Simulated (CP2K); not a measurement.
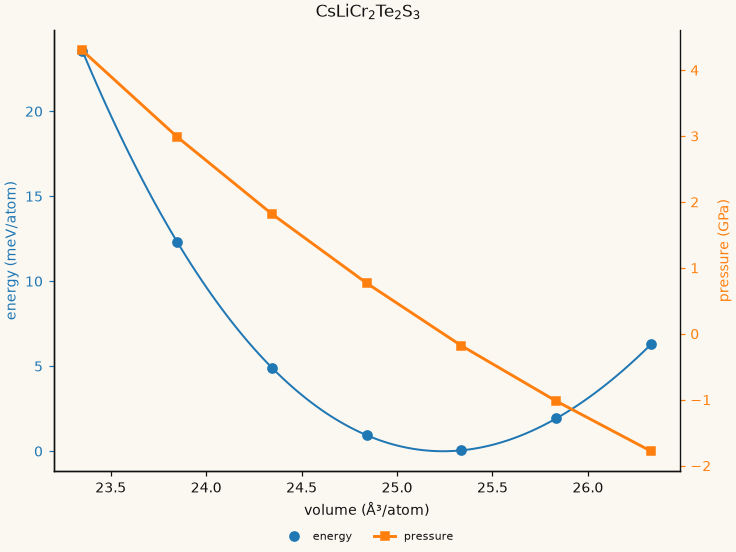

Plotted: energy and pressure against volume for CsLiCr₂Te₂S₃, space group C2/m (No. 12) (cell built by us, not taken from a database).

The given structure:
```cif
data_structure
_symmetry_space_group_name_H-M 'P 1'
_symmetry_Int_Tables_number 1
_cell_length_a 7.5873
_cell_length_b 7.5873
_cell_length_c 7.7091
_cell_angle_alpha 108.270
_cell_angle_beta 108.270
_cell_angle_gamma 32.204
_cell_volume 223.57
loop_
_atom_site_label
_atom_site_type_symbol
_atom_site_fract_x
_atom_site_fract_y
_atom_site_fract_z
_atom_site_occupancy
Cs1 Cs 0.50000 0.50000 0.00000 1
Li1 Li 0.00000 0.00000 0.50000 1
Cr1 Cr 0.32870 0.32870 0.43300 1
Cr2 Cr 0.67130 0.67130 0.56700 1
Te1 Te 0.80672 0.80672 0.17427 1
Te2 Te 0.19328 0.19328 0.82573 1
S1 S 0.16358 0.16358 0.39713 1
S2 S 0.83642 0.83642 0.60287 1
S3 S 0.50000 0.50000 0.50000 1
```

Computed with CP2K 2026.2: DFT in Gaussian orbitals with a plane-wave density, collinear spins; energies at scaled volumes of the given cell, shape and fractions fixed, counted from the fit's minimum, third-order Birch-Murnaghan fit. Level: PBE, collinear spin.

- k mesh: 7×7×4
- occupations: Fermi–Dirac
- smearing width: 0.05 eV
- potentials: GTH PBE with UZH TZVP basis (short range sets on d metals)
- density cutoff: 6803 eV
- program settings: ngrids 5, basis sets Cs TZVP-MOLOPT-PBE-GTH-q9, basis sets Li TZVP-MOLOPT-PBE-GTH-q3, basis sets Cr TZVP-MOLOPT-SR-GTH-q14, basis sets Te TZVP-MOLOPT-PBE-GTH-q6

> What equilibrium volume and bulk modulus follow from the curve?

A third-order Birch–Murnaghan fit gives V0 = 25.24 Å³/atom, B0 = 46.3 GPa and B′ = 4.5.

> What does the pressure do across the range?

It falls from 4.30 GPa at volume 23.35 Å³/atom to −1.78 GPa at 26.33 Å³/atom, and changes sign near 25.24 Å³/atom.

Keep in mind: shape and atomic fractions are frozen while scaling, which makes layered, chain and framework solids too stiff.

The PBE equation of state behind this (9 atoms in its input) took 12 min of wall time on 6 threads of Intel Xeon 6975P-C (Granite Rapids). The host was shared with other jobs.
